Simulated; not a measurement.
# Structure of HfSi

HfSi in the cubic space group Fm3̄m; a = 5.356 Å. Cell and atoms were relaxed with PBE.

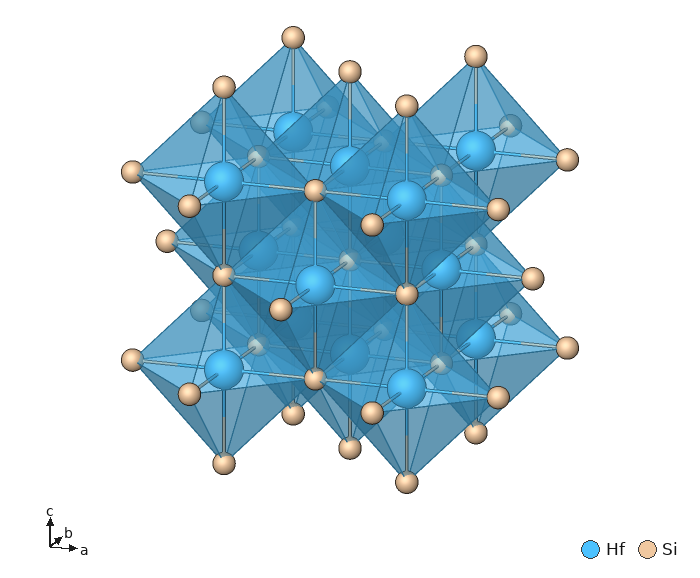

The Hf atoms sit inside the shaded polyhedra. The frame is the conventional cell. Atoms beyond the cell are drawn where they complete the neighbours of those inside.

Each Hf has six Si neighbours, 2.68 Å away, at the corners of a regular octahedron. The HfSi₆ octahedra share edges and corners with one another. Each Si is bound to six Hf. The bonds link all atoms into one three-dimensional net.

With 4 formula units in a cell of 153.7 Å³ the density is 8.93 g/cm³. This arrangement was built for the calculation; it isn't taken from a measured crystal.

Run time: 4.1 s on 4 threads of Arm Neoverse V1, shared host (cell relaxation, PBE, HfSi, 2 atoms, k-mesh 12×12×12, cutoff 420 eV).
